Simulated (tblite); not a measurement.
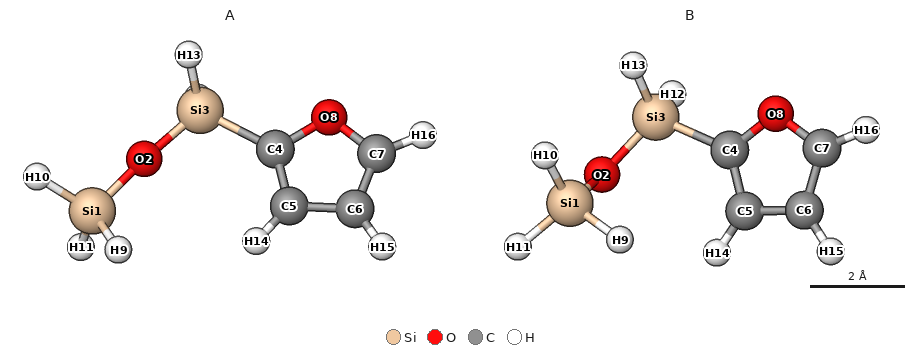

Two geometries of C$_{4}$H$_{8}$O$_{2}$Si$_{2}$, drawn at one scale. One is the start of a relaxation, the other its converged end. A ball-and-stick model, seen at a tilt.

Method: GFN2-xTB geometry optimisation, gas phase in tblite 0.8.0. 

### Which one is relaxed?

Structure A is the relaxed one. After 179 geometry steps the energy has fallen by 0.671 eV. H10 moves most after the best rigid fit: 1.28 Å. By element the largest moves are H 1.28 Å, O 0.95 Å, C 0.62 Å, Si 0.44 Å. Near-neighbour distances that change, for instance: Si1–Si3 2.870 → 3.231 Å, O2–Si3 1.698 → 1.617 Å, Si1–O2 1.694 → 1.618 Å, C4–O8 1.310 → 1.357 Å. Bond angles that change, for instance: Si1–O2–Si3 115.6° → 175.4°, O2–Si1–H10 114.7° → 106.3°, O8–C7–H16 124.9° → 117.3°.

Time and hardware: the GFN2-xTB geometry optimisation behind this (16 atoms in its input) needed 5 s of wall time on one thread of Intel Xeon at 2.5 GHz, with a peak memory of 0.18 GiB. The host was shared with other jobs, which can slow a run.
